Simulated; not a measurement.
# Bands of BiCl₃ bilayer along high-symmetry lines

BiCl₃ bilayer; a = 6.961 Å in the plane. The bands below were calculated with the PBE functional (a plane-wave cutoff of 420 eV and 12 × 12 × 1 k-points). Zero is the top of the valence band.

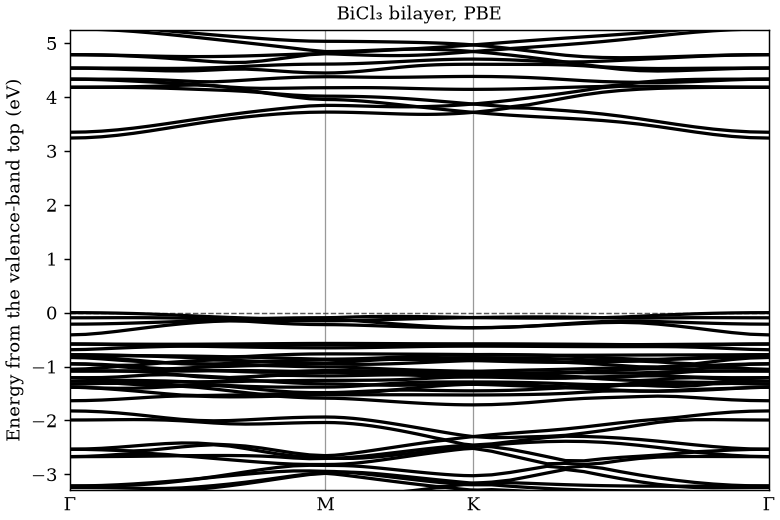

Both band edges lie at Γ on this path. The smallest gap on the path, 3.24 eV, is a vertical one to within 0.01 eV. The top valence bands (4 of them) reach down to −0.4 eV. PBE as a rule gives too small a gap, so the measured one is probably larger. Spin–orbit coupling is left out.

| point | highest filled (eV) | lowest empty (eV) | difference (eV) |
| --- | --- | --- | --- |
| Γ | 0.00 | 3.24 | 3.24 |
| M | −0.09 | 3.72 | 3.81 |
| K | −0.09 | 3.72 | 3.81 |

The run (SCF, bands and DOS, PBE-D3(BJ), BiCl3, 16 atoms, k-mesh 12×12×1, cutoff 420 eV) took 3.6 min on 4 threads of Arm Neoverse V1, shared host.
